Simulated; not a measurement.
## Molecular dynamics, with input and output: BH4OF (part 1 of 3)

System: BH4OF.
Method: RKS B3LYP/def2-SVP.

It belongs to a series of runs on one base structure; here: dynamics from the highest image of the converged band. Figures and captions count atoms from 1; the log counts them from 0 in places.

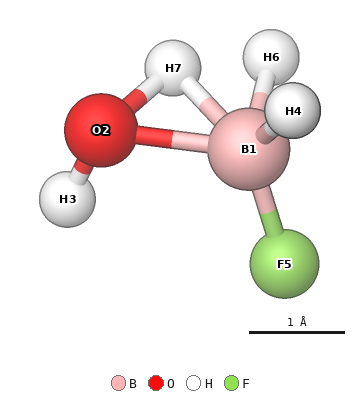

The input geometry (ball-and-stick view, seen at a tilt; atoms are numbered from 1 in the order of the input).

**Input**
```yaml
crystal:
  periodic: [false, false, false]
  atoms:
    - { symbol: B, position_ang: [0.052041, 0.102837, 0.161329] }
    - { symbol: O, position_ang: [-0.062357, 0.131431, 1.72494] }
    - { symbol: H, position_ang: [-0.994567, -0.008675, 1.957775] }
    - { symbol: H, position_ang: [1.107961, -0.322776, -0.23152] }
    - { symbol: F, position_ang: [-1.099846, -0.317969, -0.409504] }
    - { symbol: H, position_ang: [0.109509, 1.489274, 0.093194] }
    - { symbol: H, position_ang: [-0.013643, 1.206679, 1.094386] }
basis:
  gaussian: { orbitals: def2-SVP }
hamiltonian:
  xc: b3lyp
md:
  timestep: 0.5
  n_steps: 200
  ensemble: nve
  temperature: 100.0
  initial_velocities: maxwell_boltzmann
  seed: 2100
```

Run as:
```bash
dft run input.yaml --threads 1 --pin off --max-ram 2048MiB --backend cpu --events-out ev --progress --plain --runs-dir out
```

**Log**
```
Engine: dft, aarch64-unknown-linux-gnu
Functional definition: B3LYP
  parameter a0 = 0.2
  parameter ax = 0.72
  parameter ac = 0.81
  exchange = (1 - a0 - ax)*slater_x + ax*b88_x + a0*exact_x
  correlation = (1 - ac)*vwn_rpa_c + ac*lyp_c
667 factors; integrals over basis functions are off by at most 4.8e-4 eV
mean field evaluation 1: about -5497.9568 eV, gradient 4.6e1 eV
mean field evaluation 2: about -5492.5080 eV, gradient 7.3e1 eV
mean field evaluation 4: about -5501.5364 eV, gradient 2.7e0 eV
mean field evaluation 8: about -5501.5482 eV, gradient 1.2e-2 eV
mean field -5501.54815075 eV, -202.1781654569 hartree, gradient 7.4e-5 eV, S^2 0.000000; 0 other end points of the search recorded, 0 dependent functions left out
the calculation of the forces begins
reference -5501.54833927 eV, -202.1781723849 hartree; 13, 13 occupied and 49, 49 virtual orbitals, 667 factors
md step     0: t =     0.00 fs  T =   100.0 K  F+E_penalty+E_count = -5501.54815075 eV  E_kin = 0.064630 eV  conserved = -5501.48352075 eV  (22 SCF iters)
these checks for a lower state are left out or cut short: starts, cluster_reference, orbital_swaps, neighbouring_geometries, increment
667 factors; integrals over basis functions are off by at most 4.8e-4 eV
mean field evaluation 16: about -5501.5463 eV, gradient 2.6e-2 eV
mean field -5501.54625294 eV, -202.1780957136 hartree, gradient 3.6e-5 eV, S^2 0.000000; 0 other end points of the search recorded, 0 dependent functions left out
the calculation of the forces begins
reference -5501.54644185 eV, -202.1781026558 hartree; 13, 13 occupied and 49, 49 virtual orbitals, 667 factors
md step     1: t =     0.50 fs  T =    97.1 K  F+E_penalty+E_count = -5501.54625294 eV  E_kin = 0.062757 eV  conserved = -5501.48349553 eV  (24 SCF iters)
[... from here on the SCF iterations and repeated set-up lines of each step are left out, up to the last step ...]
md step     2: t =     1.00 fs  T =    89.0 K  F+E_penalty+E_count = -5501.54095133 eV  E_kin = 0.057524 eV  conserved = -5501.48342768 eV  (24 SCF iters)
md step     3: t =     1.50 fs  T =    77.3 K  F+E_penalty+E_count = -5501.53331710 eV  E_kin = 0.049981 eV  conserved = -5501.48333618 eV  (25 SCF iters)
md step     4: t =     2.00 fs  T =    64.3 K  F+E_penalty+E_count = -5501.52479963 eV  E_kin = 0.041557 eV  conserved = -5501.48324308 eV  (25 SCF iters)
md step     5: t =     2.50 fs  T =    52.2 K  F+E_penalty+E_count = -5501.51687730 eV  E_kin = 0.033710 eV  conserved = -5501.48316753 eV  (25 SCF iters)
md step     6: t =     3.00 fs  T =    42.8 K  F+E_penalty+E_count = -5501.51075243 eV  E_kin = 0.027631 eV  conserved = -5501.48312169 eV  (25 SCF iters)
md step     7: t =     3.50 fs  T =    37.2 K  F+E_penalty+E_count = -5501.50715677 eV  E_kin = 0.024048 eV  conserved = -5501.48310894 eV  (25 SCF iters)
md step     8: t =     4.00 fs  T =    35.9 K  F+E_penalty+E_count = -5501.50629763 eV  E_kin = 0.023173 eV  conserved = -5501.48312442 eV  (25 SCF iters)
md step     9: t =     4.50 fs  T =    38.3 K  F+E_penalty+E_count = -5501.50793513 eV  E_kin = 0.024777 eV  conserved = -5501.48315775 eV  (24 SCF iters)
md step    10: t =     5.00 fs  T =    43.9 K  F+E_penalty+E_count = -5501.51154616 eV  E_kin = 0.028349 eV  conserved = -5501.48319731 eV  (25 SCF iters)
md step    11: t =     5.50 fs  T =    51.5 K  F+E_penalty+E_count = -5501.51650818 eV  E_kin = 0.033274 eV  conserved = -5501.48323426 eV  (25 SCF iters)
md step    12: t =     6.00 fs  T =    60.3 K  F+E_penalty+E_count = -5501.52224176 eV  E_kin = 0.038978 eV  conserved = -5501.48326334 eV  (25 SCF iters)
md step    13: t =     6.50 fs  T =    69.6 K  F+E_penalty+E_count = -5501.52829307 eV  E_kin = 0.045011 eV  conserved = -5501.48328166 eV  (25 SCF iters)
md step    14: t =     7.00 fs  T =    79.1 K  F+E_penalty+E_count = -5501.53438498 eV  E_kin = 0.051100 eV  conserved = -5501.48328451 eV  (24 SCF iters)
md step    15: t =     7.50 fs  T =    88.5 K  F+E_penalty+E_count = -5501.54049212 eV  E_kin = 0.057228 eV  conserved = -5501.48326400 eV  (25 SCF iters)
md step    16: t =     8.00 fs  T =    98.6 K  F+E_penalty+E_count = -5501.54695942 eV  E_kin = 0.063747 eV  conserved = -5501.48321239 eV  (25 SCF iters)
md step    17: t =     8.50 fs  T =   110.6 K  F+E_penalty+E_count = -5501.55461637 eV  E_kin = 0.071488 eV  conserved = -5501.48312798 eV  (23 SCF iters)
md step    18: t =     9.00 fs  T =   126.5 K  F+E_penalty+E_count = -5501.56479971 eV  E_kin = 0.081781 eV  conserved = -5501.48301905 eV  (23 SCF iters)
md step    19: t =     9.50 fs  T =   149.0 K  F+E_penalty+E_count = -5501.57922698 eV  E_kin = 0.096324 eV  conserved = -5501.48290267 eV  (24 SCF iters)
md step    20: t =    10.00 fs  T =   180.9 K  F+E_penalty+E_count = -5501.59973981 eV  E_kin = 0.116941 eV  conserved = -5501.48279904 eV  (24 SCF iters)
md step    21: t =    10.50 fs  T =   224.8 K  F+E_penalty+E_count = -5501.62799736 eV  E_kin = 0.145271 eV  conserved = -5501.48272676 eV  (23 SCF iters)
md step    22: t =    11.00 fs  T =   282.4 K  F+E_penalty+E_count = -5501.66519448 eV  E_kin = 0.182490 eV  conserved = -5501.48270409 eV  (24 SCF iters)
md step    23: t =    11.50 fs  T =   354.4 K  F+E_penalty+E_count = -5501.71180842 eV  E_kin = 0.229057 eV  conserved = -5501.48275158 eV  (23 SCF iters)
md step    24: t =    12.00 fs  T =   440.1 K  F+E_penalty+E_count = -5501.76732417 eV  E_kin = 0.284427 eV  conserved = -5501.48289736 eV  (24 SCF iters)
md step    25: t =    12.50 fs  T =   536.5 K  F+E_penalty+E_count = -5501.82989417 eV  E_kin = 0.346725 eV  conserved = -5501.48316877 eV  (24 SCF iters)
md step    26: t =    13.00 fs  T =   638.3 K  F+E_penalty+E_count = -5501.89607701 eV  E_kin = 0.412520 eV  conserved = -5501.48355684 eV  (24 SCF iters)
md step    27: t =    13.50 fs  T =   738.4 K  F+E_penalty+E_count = -5501.96118190 eV  E_kin = 0.477231 eV  conserved = -5501.48395130 eV  (23 SCF iters)
md step    28: t =    14.00 fs  T =   830.9 K  F+E_penalty+E_count = -5502.02111102 eV  E_kin = 0.537017 eV  conserved = -5501.48409404 eV  (24 SCF iters)
md step    29: t =    14.50 fs  T =   916.7 K  F+E_penalty+E_count = -5502.07612866 eV  E_kin = 0.592431 eV  conserved = -5501.48369759 eV  (23 SCF iters)
md step    30: t =    15.00 fs  T =  1008.3 K  F+E_penalty+E_count = -5502.13448506 eV  E_kin = 0.651654 eV  conserved = -5501.48283088 eV  (23 SCF iters)
md step    31: t =    15.50 fs  T =  1126.7 K  F+E_penalty+E_count = -5502.21040980 eV  E_kin = 0.728202 eV  conserved = -5501.48220731 eV  (23 SCF iters)
md step    32: t =    16.00 fs  T =  1285.4 K  F+E_penalty+E_count = -5502.31337018 eV  E_kin = 0.830768 eV  conserved = -5501.48260260 eV  (23 SCF iters)
md step    33: t =    16.50 fs  T =  1475.3 K  F+E_penalty+E_count = -5502.43733892 eV  E_kin = 0.953501 eV  conserved = -5501.48383749 eV  (23 SCF iters)
md step    34: t =    17.00 fs  T =  1669.0 K  F+E_penalty+E_count = -5502.56359542 eV  E_kin = 1.078657 eV  conserved = -5501.48493873 eV  (23 SCF iters)
md step    35: t =    17.50 fs  T =  1840.5 K  F+E_penalty+E_count = -5502.67479362 eV  E_kin = 1.189547 eV  conserved = -5501.48524652 eV  (23 SCF iters)
md step    36: t =    18.00 fs  T =  1981.0 K  F+E_penalty+E_count = -5502.76516558 eV  E_kin = 1.280322 eV  conserved = -5501.48484374 eV  (23 SCF iters)
md step    37: t =    18.50 fs  T =  2097.9 K  F+E_penalty+E_count = -5502.84003321 eV  E_kin = 1.355862 eV  conserved = -5501.48417120 eV  (22 SCF iters)
md step    38: t =    19.00 fs  T =  2206.1 K  F+E_penalty+E_count = -5502.90942858 eV  E_kin = 1.425804 eV  conserved = -5501.48362501 eV  (24 SCF iters)
md step    39: t =    19.50 fs  T =  2318.4 K  F+E_penalty+E_count = -5502.98183286 eV  E_kin = 1.498397 eV  conserved = -5501.48343622 eV  (23 SCF iters)
md step    40: t =    20.00 fs  T =  2439.4 K  F+E_penalty+E_count = -5503.06028675 eV  E_kin = 1.576590 eV  conserved = -5501.48369647 eV  (23 SCF iters)
md step    41: t =    20.50 fs  T =  2563.0 K  F+E_penalty+E_count = -5503.14081460 eV  E_kin = 1.656439 eV  conserved = -5501.48437543 eV  (23 SCF iters)
md step    42: t =    21.00 fs  T =  2673.3 K  F+E_penalty+E_count = -5503.21301829 eV  E_kin = 1.727746 eV  conserved = -5501.48527238 eV  (23 SCF iters)
md step    43: t =    21.50 fs  T =  2750.4 K  F+E_penalty+E_count = -5503.26353529 eV  E_kin = 1.777594 eV  conserved = -5501.48594081 eV  (23 SCF iters)
md step    44: t =    22.00 fs  T =  2781.0 K  F+E_penalty+E_count = -5503.28316649 eV  E_kin = 1.797386 eV  conserved = -5501.48578029 eV  (23 SCF iters)
md step    45: t =    22.50 fs  T =  2771.2 K  F+E_penalty+E_count = -5503.27562200 eV  E_kin = 1.791048 eV  conserved = -5501.48457380 eV  (23 SCF iters)
md step    46: t =    23.00 fs  T =  2748.8 K  F+E_penalty+E_count = -5503.25968388 eV  E_kin = 1.776525 eV  conserved = -5501.48315890 eV  (23 SCF iters)
md step    47: t =    23.50 fs  T =  2743.9 K  F+E_penalty+E_count = -5503.25631005 eV  E_kin = 1.773413 eV  conserved = -5501.48289662 eV  (22 SCF iters)
md step    48: t =    24.00 fs  T =  2762.7 K  F+E_penalty+E_count = -5503.26949000 eV  E_kin = 1.785551 eV  conserved = -5501.48393882 eV  (22 SCF iters)
md step    49: t =    24.50 fs  T =  2783.7 K  F+E_penalty+E_count = -5503.28413242 eV  E_kin = 1.799095 eV  conserved = -5501.48503775 eV  (22 SCF iters)
md step    50: t =    25.00 fs  T =  2782.4 K  F+E_penalty+E_count = -5503.28350782 eV  E_kin = 1.798290 eV  conserved = -5501.48521783 eV  (23 SCF iters)
md step    51: t =    25.50 fs  T =  2753.2 K  F+E_penalty+E_count = -5503.26393524 eV  E_kin = 1.779370 eV  conserved = -5501.48456493 eV  (23 SCF iters)
md step    52: t =    26.00 fs  T =  2709.2 K  F+E_penalty+E_count = -5503.23460501 eV  E_kin = 1.750958 eV  conserved = -5501.48364725 eV  (23 SCF iters)
md step    53: t =    26.50 fs  T =  2671.4 K  F+E_penalty+E_count = -5503.20944984 eV  E_kin = 1.726529 eV  conserved = -5501.48292083 eV  (22 SCF iters)
md step    54: t =    27.00 fs  T =  2657.0 K  F+E_penalty+E_count = -5503.19984077 eV  E_kin = 1.717226 eV  conserved = -5501.48261512 eV  (22 SCF iters)
md step    55: t =    27.50 fs  T =  2673.4 K  F+E_penalty+E_count = -5503.21061127 eV  E_kin = 1.727808 eV  conserved = -5501.48280372 eV  (26 SCF iters)
md step    56: t =    28.00 fs  T =  2715.9 K  F+E_penalty+E_count = -5503.23872664 eV  E_kin = 1.755281 eV  conserved = -5501.48344528 eV  (22 SCF iters)
md step    57: t =    28.50 fs  T =  2769.0 K  F+E_penalty+E_count = -5503.27397763 eV  E_kin = 1.789609 eV  conserved = -5501.48436905 eV  (27 SCF iters)
md step    58: t =    29.00 fs  T =  2811.0 K  F+E_penalty+E_count = -5503.30197884 eV  E_kin = 1.816781 eV  conserved = -5501.48519819 eV  (27 SCF iters)
md step    59: t =    29.50 fs  T =  2823.8 K  F+E_penalty+E_count = -5503.31037599 eV  E_kin = 1.825012 eV  conserved = -5501.48536411 eV  (26 SCF iters)
md step    60: t =    30.00 fs  T =  2805.0 K  F+E_penalty+E_count = -5503.29736741 eV  E_kin = 1.812854 eV  conserved = -5501.48451295 eV  (26 SCF iters)
md step    61: t =    30.50 fs  T =  2774.2 K  F+E_penalty+E_count = -5503.27614389 eV  E_kin = 1.792958 eV  conserved = -5501.48318584 eV  (27 SCF iters)
md step    62: t =    31.00 fs  T =  2759.4 K  F+E_penalty+E_count = -5503.26611954 eV  E_kin = 1.783429 eV  conserved = -5501.48269078 eV  (28 SCF iters)
md step    63: t =    31.50 fs  T =  2770.8 K  F+E_penalty+E_count = -5503.27432629 eV  E_kin = 1.790778 eV  conserved = -5501.48354803 eV  (27 SCF iters)
md step    64: t =    32.00 fs  T =  2790.5 K  F+E_penalty+E_count = -5503.28824350 eV  E_kin = 1.803484 eV  conserved = -5501.48475927 eV  (27 SCF iters)
md step    65: t =    32.50 fs  T =  2791.9 K  F+E_penalty+E_count = -5503.28960773 eV  E_kin = 1.804413 eV  conserved = -5501.48519429 eV  (27 SCF iters)
md step    66: t =    33.00 fs  T =  2763.8 K  F+E_penalty+E_count = -5503.27098079 eV  E_kin = 1.786271 eV  conserved = -5501.48470966 eV  (23 SCF iters)
md step    67: t =    33.50 fs  T =  2715.6 K  F+E_penalty+E_count = -5503.23887069 eV  E_kin = 1.755062 eV  conserved = -5501.48380871 eV  (24 SCF iters)
md step    68: t =    34.00 fs  T =  2667.1 K  F+E_penalty+E_count = -5503.20677111 eV  E_kin = 1.723777 eV  conserved = -5501.48299395 eV  (25 SCF iters)
md step    69: t =    34.50 fs  T =  2637.8 K  F+E_penalty+E_count = -5503.18735515 eV  E_kin = 1.704816 eV  conserved = -5501.48253897 eV  (25 SCF iters)
md step    70: t =    35.00 fs  T =  2638.5 K  F+E_penalty+E_count = -5503.18782990 eV  E_kin = 1.705292 eV  conserved = -5501.48253764 eV  (25 SCF iters)
md step    71: t =    35.50 fs  T =  2669.3 K  F+E_penalty+E_count = -5503.20816456 eV  E_kin = 1.725176 eV  conserved = -5501.48298886 eV  (28 SCF iters)
md step    72: t =    36.00 fs  T =  2719.1 K  F+E_penalty+E_count = -5503.24115747 eV  E_kin = 1.757374 eV  conserved = -5501.48378338 eV  (25 SCF iters)
md step    73: t =    36.50 fs  T =  2769.3 K  F+E_penalty+E_count = -5503.27443145 eV  E_kin = 1.789803 eV  conserved = -5501.48462883 eV  (23 SCF iters)
md step    74: t =    37.00 fs  T =  2801.1 K  F+E_penalty+E_count = -5503.29535201 eV  E_kin = 1.810339 eV  conserved = -5501.48501278 eV  (24 SCF iters)
md step    75: t =    37.50 fs  T =  2807.4 K  F+E_penalty+E_count = -5503.29891625 eV  E_kin = 1.814450 eV  conserved = -5501.48446655 eV  (27 SCF iters)
md step    76: t =    38.00 fs  T =  2801.9 K  F+E_penalty+E_count = -5503.29411918 eV  E_kin = 1.810895 eV  conserved = -5501.48322379 eV  (27 SCF iters)
md step    77: t =    38.50 fs  T =  2811.5 K  F+E_penalty+E_count = -5503.29953309 eV  E_kin = 1.817066 eV  conserved = -5501.48246661 eV  (27 SCF iters)
md step    78: t =    39.00 fs  T =  2851.6 K  F+E_penalty+E_count = -5503.32610048 eV  E_kin = 1.843001 eV  conserved = -5501.48309985 eV  (28 SCF iters)
md step    79: t =    39.50 fs  T =  2909.1 K  F+E_penalty+E_count = -5503.36463123 eV  E_kin = 1.880147 eV  conserved = -5501.48448448 eV  (27 SCF iters)
md step    80: t =    40.00 fs  T =  2954.2 K  F+E_penalty+E_count = -5503.39462202 eV  E_kin = 1.909293 eV  conserved = -5501.48532890 eV  (27 SCF iters)
md step    81: t =    40.50 fs  T =  2967.0 K  F+E_penalty+E_count = -5503.40275668 eV  E_kin = 1.917589 eV  conserved = -5501.48516756 eV  (26 SCF iters)
md step    82: t =    41.00 fs  T =  2949.4 K  F+E_penalty+E_count = -5503.39061603 eV  E_kin = 1.906225 eV  conserved = -5501.48439108 eV  (23 SCF iters)
md step    83: t =    41.50 fs  T =  2918.3 K  F+E_penalty+E_count = -5503.36965778 eV  E_kin = 1.886100 eV  conserved = -5501.48355794 eV  (23 SCF iters)
md step    84: t =    42.00 fs  T =  2893.0 K  F+E_penalty+E_count = -5503.35277981 eV  E_kin = 1.869755 eV  conserved = -5501.48302452 eV  (23 SCF iters)
md step    85: t =    42.50 fs  T =  2886.5 K  F+E_penalty+E_count = -5503.34845444 eV  E_kin = 1.865522 eV  conserved = -5501.48293236 eV  (24 SCF iters)
md step    86: t =    43.00 fs  T =  2901.0 K  F+E_penalty+E_count = -5503.35817744 eV  E_kin = 1.874886 eV  conserved = -5501.48329185 eV  (25 SCF iters)
md step    87: t =    43.50 fs  T =  2927.8 K  F+E_penalty+E_count = -5503.37622021 eV  E_kin = 1.892207 eV  conserved = -5501.48401335 eV  (24 SCF iters)
md step    88: t =    44.00 fs  T =  2949.7 K  F+E_penalty+E_count = -5503.39125246 eV  E_kin = 1.906397 eV  conserved = -5501.48485580 eV  (24 SCF iters)
md step    89: t =    44.50 fs  T =  2947.7 K  F+E_penalty+E_count = -5503.39048908 eV  E_kin = 1.905126 eV  conserved = -5501.48536320 eV  (26 SCF iters)
md step    90: t =    45.00 fs  T =  2911.8 K  F+E_penalty+E_count = -5503.36691455 eV  E_kin = 1.881908 eV  conserved = -5501.48500638 eV  (26 SCF iters)
md step    91: t =    45.50 fs  T =  2851.7 K  F+E_penalty+E_count = -5503.32682860 eV  E_kin = 1.843078 eV  conserved = -5501.48375082 eV  (27 SCF iters)
```

The B3LYP/def2-SVP dynamics run behind this (7 atoms in its input) took 4.1 min of wall time on one thread of Arm Neoverse V1, with a peak memory of 0.1 GiB. The host was shared, so the time is rough. The program was a development build.
